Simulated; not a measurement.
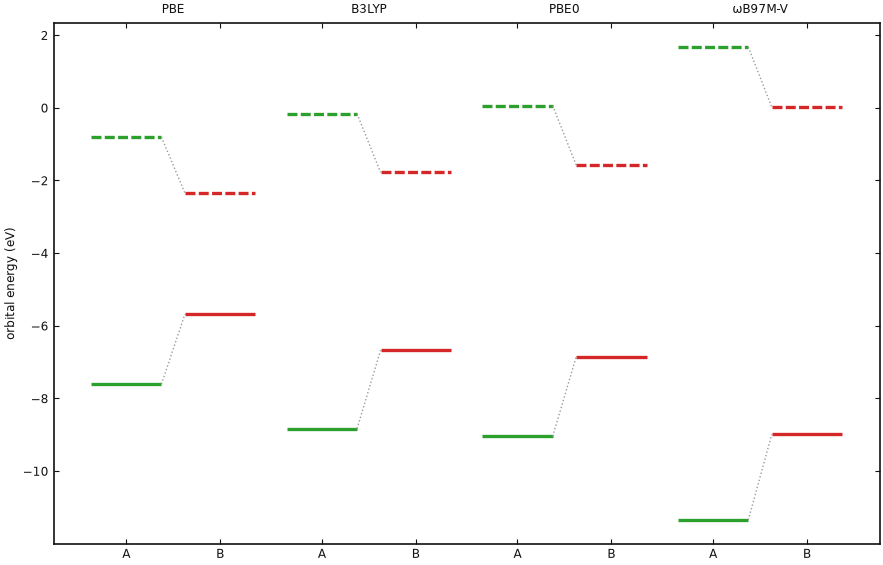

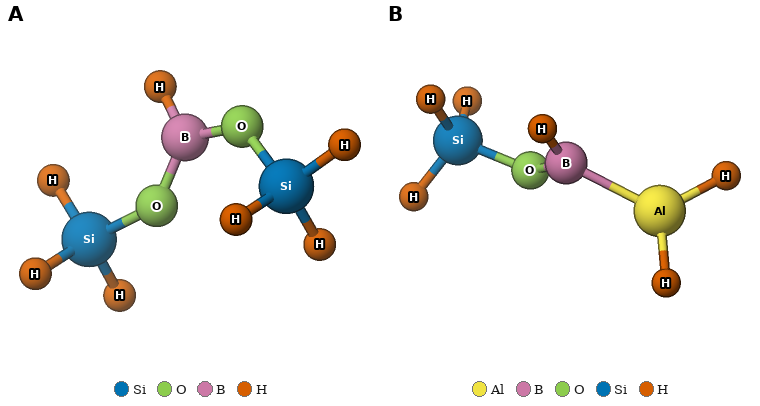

One change: A, BSi₂H₇O₂ (SMILES [SiH3]OBO[SiH3]), becomes B, AlBSiH₆O (SMILES [AlH2][BH]O[SiH3]). SiH₃O (bound through O) on B is replaced by AlH₂. HOMO (solid) and LUMO (dashed) computed in def2-TZVPP at PBE0-D4/def2-TZVP geometries, both minima by their frequencies, gas phase. Empty levels above zero depend strongly on the basis.

### What does the change do to HOMO and LUMO?

PBE: the HOMO rises by 1.93 eV, the LUMO falls by 1.55 eV, and the separation goes from 6.80 to 3.33 eV. B3LYP: the HOMO rises by 2.15 eV, the LUMO falls by 1.61 eV, and the separation goes from 8.66 to 4.90 eV. PBE0: the HOMO rises by 2.19 eV, the LUMO falls by 1.63 eV, and the separation goes from 9.10 to 5.28 eV. ωB97M-V: the HOMO rises by 2.35 eV, the LUMO falls by 1.66 eV, and the separation goes from 13.02 to 9.01 eV.

### Do the functionals agree on the effect?

They agree on the direction for both levels; the HOMO shift lies between 1.93 and 2.35 eV and the LUMO shift between −1.66 and −1.55 eV, while the separations themselves differ by up to 6.2 eV between functionals.

Note: one conformer of each flexible molecule.
